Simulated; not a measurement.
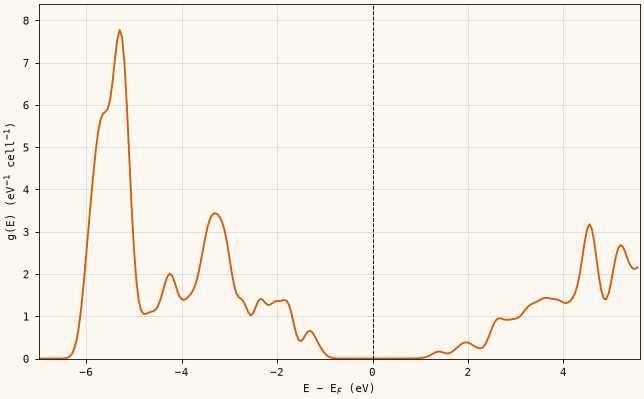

Describe the figure.

Density of states of Li$_{2}$IF, space group R-3m, 4 atoms in the cell, uniaxial (z) strain −4.3%. Level of theory: DFT, PBE, plane waves, PAW, no spin polarisation, 8×8×8 k mesh. Energies are counted from the Fermi level. The curve is built from the levels of the k mesh with Gaussians 0.3 eV wide, which also blur the band edges.

There is a gap; over the k points computed it is 2.20 eV (direct among those points). The upper group of valence states starts about 5.0 eV under the valence-band top (which lies at −1.1 eV on this axis), with a gap beneath it; it holds about 12 electrons a cell. Within the window shown, the tallest peak of the filled states lies 4.2 eV under the valence-band top, at about 7.8 states per eV and cell.

Spin-orbit coupling is left out, which matters for I.

Cost: the PBE single point behind this (4 atoms in its input) took 4.8 s (wall time) on 4 threads (processor not recorded). Launch command: `dft run input.yaml --threads 4 --pin off --max-ram 3686MiB --backend cpu --events-out ev --progress --plain --runs-dir out`. The program was a development build.
